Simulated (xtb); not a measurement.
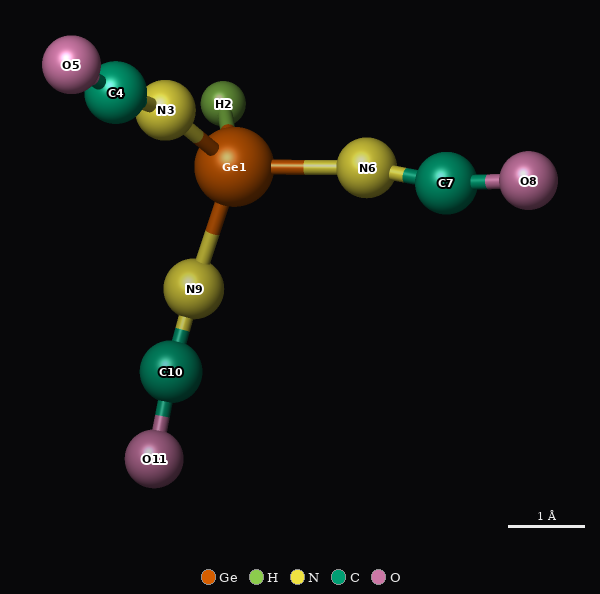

**Figure 1.** The input geometry (ball-and-stick view, seen at a tilt; atoms are numbered from 1 in the order of the input). Sticks mark near contacts. Bond lengths as drawn: C–N 1.14 to 1.29 Å, C–O 1.12 to 1.22 Å, Ge–H 1.57 Å and Ge–N 1.67 to 1.81 Å.

C3HGeN3O3: geometry relaxation (part 1 of 4)

System: C3HGeN3O3 (GeH(NCO)3), SMILES [H][Ge]([N]=C=O)([N]=C=O)[N]=C=O.
Method: GFN0-xTB (xtb 6.7.1).

## The program's output
```
* xtb version 6.7.1
   ID    Z sym.   atoms
    1   32 Ge     1
    2    1 H      2
    3    7 N      3, 6, 9
    4    6 C      4, 7, 10
    5    8 O      5, 8, 11

           -------------------------------------------------
          |                Calculation Setup                |
           -------------------------------------------------

          program call               : xtb geom.xyz -o tight --gfn0 --input xtb.inp
          coordinate file            : geom.xyz
          omp threads                :                     1

########################################################################
[WARNING] Please study the warnings concerning your input carefully
-1- prog_main_parseArguments: The use of '--gfn0' is discouraged, please use '--gfn 0' next time
########################################################################

           -------------------------------------------------
          |                 G F N 0 - x T B                 |
           -------------------------------------------------

      * Hamiltonian:
        H0-scaling (s, p, d)           2.000000    2.486800    2.270000
        zeta-weighting                 1.000000
      * Dispersion:
        s8                             2.850000
        a1                             0.800000
        a2                             4.600000
        s9                             0.000000
      * Repulsion:
        kExp                           1.500000
        rExp                           1.000000
      * Coulomb:
        alpha                          0.000000
        third order                    atomic
        anisotropic                    false
      * Polar bond correction:
        rad-shift                      0.053700
        strength                      -0.012900
        en-exp                         3.484700
        en-scale                       0.509700

          ...................................................
          :                      SETUP                      :
          :.................................................:
          :  # basis functions                  48          :
          :  # atomic orbitals                  47          :
          :  # shells                           23          :
          :  # electrons                        50          :
          :  electronic temp.          300.0000000     K    :
          :  accuracy                    1.0000000          :
          :  -> integral cutoff          0.2500000E+02      :
          :  -> integral neglect         0.1000000E-07      :
          ...................................................
  Checking positiv definite overlap ...  done.

         #    Occupation            Energy/Eh            Energy/eV
      -------------------------------------------------------------
         1        2.0000           -0.7230881             -19.6762
       ...           ...                  ...                  ...
        19        2.0000           -0.4922598             -13.3951
        20        2.0000           -0.4428221             -12.0498
        21        2.0000           -0.4416351             -12.0175
        22        2.0000           -0.4377451             -11.9117
        23        2.0000           -0.4315935             -11.7443
        24        2.0000           -0.4310183             -11.7286
        25        2.0000           -0.4294329             -11.6855 (HOMO)
        26                         -0.2261761              -6.1546 (LUMO)
        27                         -0.2207168              -6.0060
        28                         -0.2089630              -5.6862
        29                         -0.2031192              -5.5272
        30                         -0.1857484              -5.0545
       ...                                ...                  ...
        47                          1.2278965              33.4128
      -------------------------------------------------------------
                  HL-Gap            0.2032568 Eh            5.5309 eV
             Fermi-level            0.0000000 Eh            0.0000 eV

 EHT (total)                   0 d,  0 h,  0 min,  0.005 sec
 EHT setup                      ...        0 min,  0.000 sec (  2.984%)
 Coordination number            ...        0 min,  0.000 sec (  0.808%)
 EEQ model density              ...        0 min,  0.000 sec (  1.299%)
 D4 Dispersion                  ...        0 min,  0.000 sec (  4.005%)
 Integral evaluation            ...        0 min,  0.002 sec ( 29.039%)
 Cholesky factorization         ...        0 min,  0.000 sec (  4.927%)
 Zeroth order Hamiltonian       ...        0 min,  0.001 sec ( 23.758%)
 Gradient calculation           ...        0 min,  0.002 sec ( 29.125%)

         :::::::::::::::::::::::::::::::::::::::::::::::::::::
         ::                     SUMMARY                     ::
         :::::::::::::::::::::::::::::::::::::::::::::::::::::
         :: total energy             -27.649901144375 Eh    ::
         :: gradient norm              0.311473563653 Eh/a0 ::
         :: HOMO-LUMO gap              5.530899099796 eV    ::
         ::.................................................::
         :: H0 energy                -27.623696881903 Eh    ::
         :: repulsion energy           0.382363760548 Eh    ::
         :: electrostat energy        -0.334788471898 Eh    ::
         :: -> Gsolv                   0.000000000000 Eh    ::
         ::    -> Gsasa                0.000000000000 Eh    ::
         ::    -> Gshift               0.000000000000 Eh    ::
         :: dispersion energy         -0.004280804964 Eh    ::
         :: short-range corr.         -0.069498746158 Eh    ::
         :: add. restraining           0.000000000000 Eh    ::
         :: total charge               0.000000000000 e     ::
         :::::::::::::::::::::::::::::::::::::::::::::::::::::

      -----------------------------------------------------------
     |                   =====================                   |
     |                        A N C O P T                        |
     |                   =====================                   |
     |               Approximate Normal Coordinate               |
     |                Rational Function Optimizer                |
      -----------------------------------------------------------
      -----------------------------------------------------------
     |                   =====================                   |
     |                        A N C O P T                        |
     |                   =====================                   |
     |               Approximate Normal Coordinate               |
     |                Rational Function Optimizer                |
      -----------------------------------------------------------

          ...................................................
          :                      SETUP                      :
          :.................................................:
          :   optimization level             tight          :
          :   max. optcycles                   200          :
          :   ANC micro-cycles                  20          :
          :   degrees of freedom                27          :
          :.................................................:
          :   RF solver                   davidson          :
          :   write xtbopt.log                true          :
          :   linear?                        false          :
          :   energy convergence         0.1000000E-05 Eh   :
          :   grad. convergence          0.8000000E-03 Eh/α :
          :   maxmium RF displ.          1.0000000          :
          :   Hlow (freq-cutoff)         0.1000000E-01      :
          :   Hmax (freq-cutoff)         5.0000000          :
          :   S6 in model hess.         20.0000000          :
          ...................................................

generating ANC from exact Hessian ...
Using Lindh-Hessian (1995)
 Shifting diagonal of input Hessian by    9.6921446135762816E-003
 Lowest  eigenvalues of input Hessian
    0.000000    0.000000    0.000000    0.000000    0.000000    0.000000
    0.010000    0.010042    0.010201    0.010487    0.010790    0.011142
    0.018789    0.021588    0.025583    0.048003    0.060949    0.130488
 Highest eigenvalues
    1.254714    1.449934    1.701534    2.843663    2.987398    3.254710

........................................................................
.............................. CYCLE    1 ..............................
........................................................................
     Diagonalization            ...        0 min,  0.001 sec
 * total energy  :   -27.6499011 Eh     change        0.0000000E+00 Eh
   gradient norm :     0.3114732 Eh/α   predicted     0.0000000E+00 (   0.00%)
   displ. norm   :     0.2144568 α      lambda       -0.4716265E-01
   maximum displ.:     0.0995397 α      in ANC's #22, #17, #27, ...

........................................................................
.............................. CYCLE    2 ..............................
........................................................................
     Diagonalization            ...        0 min,  0.001 sec
 * total energy  :   -27.6822836 Eh     change       -0.3238245E-01 Eh
   gradient norm :     0.1384740 Eh/α   predicted    -0.2466586E-01 ( -23.83%)
   displ. norm   :     0.3608587 α      lambda       -0.1743437E-01
   maximum displ.:     0.2184673 α      in ANC's #4, #3, #5, ...

........................................................................
.............................. CYCLE    3 ..............................
........................................................................
     Diagonalization            ...        0 min,  0.001 sec
 * total energy  :   -27.6871043 Eh     change       -0.4820671E-02 Eh
   gradient norm :     0.0436279 Eh/α   predicted    -0.9852330E-02 ( 104.38%)
   displ. norm   :     0.4745886 α      lambda       -0.1004797E-01
   maximum displ.:     0.2773969 α      in ANC's #7, #5, #4, ...

........................................................................
.............................. CYCLE    4 ..............................
........................................................................
     Diagonalization            ...        0 min,  0.001 sec
 * total energy  :   -27.6854614 Eh     change        0.1642812E-02 Eh
   gradient norm :     0.1053939 Eh/α   predicted    -0.6155573E-02 (-474.70%)
   displ. norm   :     0.3685884 α      lambda       -0.1239361E-01
   maximum displ.:     0.3118856 α      in ANC's #5, #6, #4, ...

........................................................................
.............................. CYCLE    5 ..............................
........................................................................
     Diagonalization            ...        0 min,  0.001 sec
 * total energy  :   -27.6874114 Eh     change       -0.1949970E-02 Eh
   gradient norm :     0.0443760 Eh/α   predicted    -0.7038677E-02 ( 260.96%)
   displ. norm   :     0.5696680 α      lambda       -0.1494671E-01
   maximum displ.:     0.3238320 α      in ANC's #4, #7, #3, ...

........................................................................
.............................. CYCLE    6 ..............................
........................................................................
     Diagonalization            ...        0 min,  0.001 sec
 * total energy  :   -27.6807291 Eh     change        0.6682314E-02 Eh
   gradient norm :     0.1416336 Eh/α   predicted    -0.9898657E-02 (-248.13%)
   displ. norm   :     0.3139309 α      lambda       -0.2353886E-01
   maximum displ.:     0.2183917 α      in ANC's #4, #3, #7, ...

........................................................................
.............................. CYCLE    7 ..............................
........................................................................
     Diagonalization            ...        0 min,  0.001 sec
 * total energy  :   -27.6909735 Eh     change       -0.1024440E-01 Eh
   gradient norm :     0.0279015 Eh/α   predicted    -0.1292933E-01 (  26.21%)
   displ. norm   :     0.3287255 α      lambda       -0.2384522E-02
   maximum displ.:     0.2412010 α      in ANC's #6, #7, #3, ...

........................................................................
.............................. CYCLE    8 ..............................
........................................................................
     Diagonalization            ...        0 min,  0.001 sec
 * total energy  :   -27.6899599 Eh     change        0.1013587E-02 Eh
   gradient norm :     0.0283962 Eh/α   predicted    -0.1321102E-02 (-230.34%)
   displ. norm   :     0.2429730 α      lambda       -0.3750070E-02
   maximum displ.:     0.2126639 α      in ANC's #6, #4, #7, ...

........................................................................
.............................. CYCLE    9 ..............................
........................................................................
     Diagonalization            ...        0 min,  0.001 sec
 * total energy  :   -27.6915301 Eh     change       -0.1570172E-02 Eh
   gradient norm :     0.0235213 Eh/α   predicted    -0.1985727E-02 (  26.47%)
   displ. norm   :     0.1444036 α      lambda       -0.7777174E-03
   maximum displ.:     0.0884119 α      in ANC's #1, #4, #3, ...
```

Timing: the xtb run behind this (11 atoms in its input) needed 0.34 s (wall time) on one thread of Intel Xeon at 2.5 GHz (Skylake/Cascade Lake). Launch command: `xtb geom.xyz -o tight --gfn0 --input xtb.inp > xtb.out`. The host was shared with other jobs, which can slow a run.
